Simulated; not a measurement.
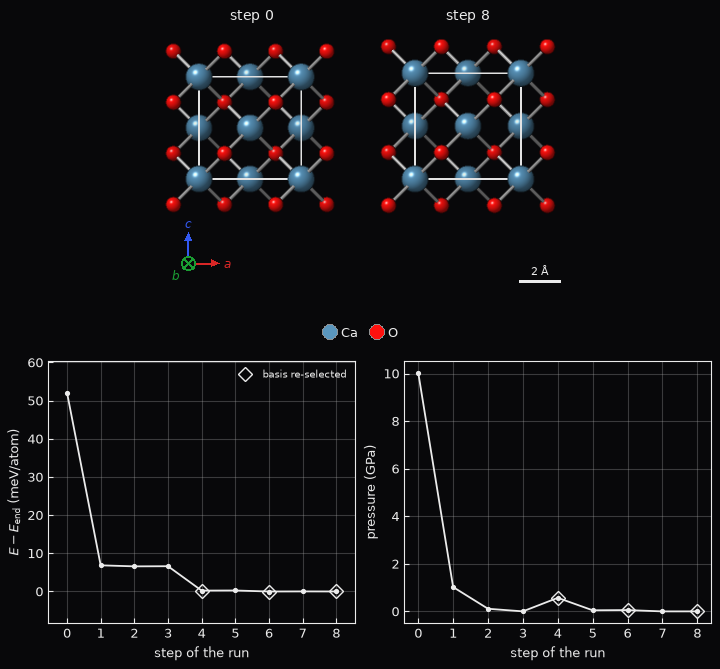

First and last geometry of a relaxation of crystalline CaO (a generated structure, set up in F-43m), with the history of the run. Style: ball-and-stick. Shown: the conventional cell (4 times the calculation's cell), along the b axis. Lengths and directions refer to the drawn axes.

Case: cell and atoms relaxed from a first guess.

All numbers below come from an electronic-structure code, DFT, PBE, PAW with the program's default frozen-core files, scalar-relativistic. Settings: plane-wave cutoff 420 eV; k-point mesh 11 × 11 × 11; occupations fermi dirac; smearing width 0.05 eV; no spin polarisation; cell and atoms relaxed; force threshold 0.005 eV/Å; at most 80 steps.

**What do the curves and the structures tell?**

It converged. After 5 accepted moves (8 points after the start) the energy has fallen by 52.1 meV per atom. All forces vanish by symmetry, so only the cell relaxes. The pressure goes from 10.03 to 0.00 GPa. At 3 points the geometry stayed and the basis and grid were re-selected for the new cell (energy shift of 6.4 meV per atom at most each time). No atom moves by more than 0.005 Å relative to the cell. Cell: a = b = c 5.061 → 5.244 Å (+3.6 %). Volume +11.2 %. Among the contacts that change: Ca–O 2.191 → 2.271 Å. The space group stays F-43m (No. 216). The run took roughly 26 core-seconds on a shared host.

| step | E − E(0), meV/atom | pressure, GPa | volume, Å³/atom | note |
| --- | --- | --- | --- | --- |
| 0 | 0.00 | 10.03 | 16.202 |  |
| 1 | -45.25 | 1.02 | 17.681 |  |
| 2 | -45.52 | 0.11 | 17.867 |  |
| 3 | -45.48 | 0.00 | 17.889 |  |
| 4 | -51.87 | 0.57 | 17.889 | same geometry, new basis |
| 5 | -51.84 | 0.05 | 18.010 |  |
| 6 | -52.11 | 0.06 | 18.010 | same geometry, new basis |
| 7 | -52.09 | 0.00 | 18.022 |  |
| 8 | -52.10 | 0.00 | 18.022 | same geometry, new basis |
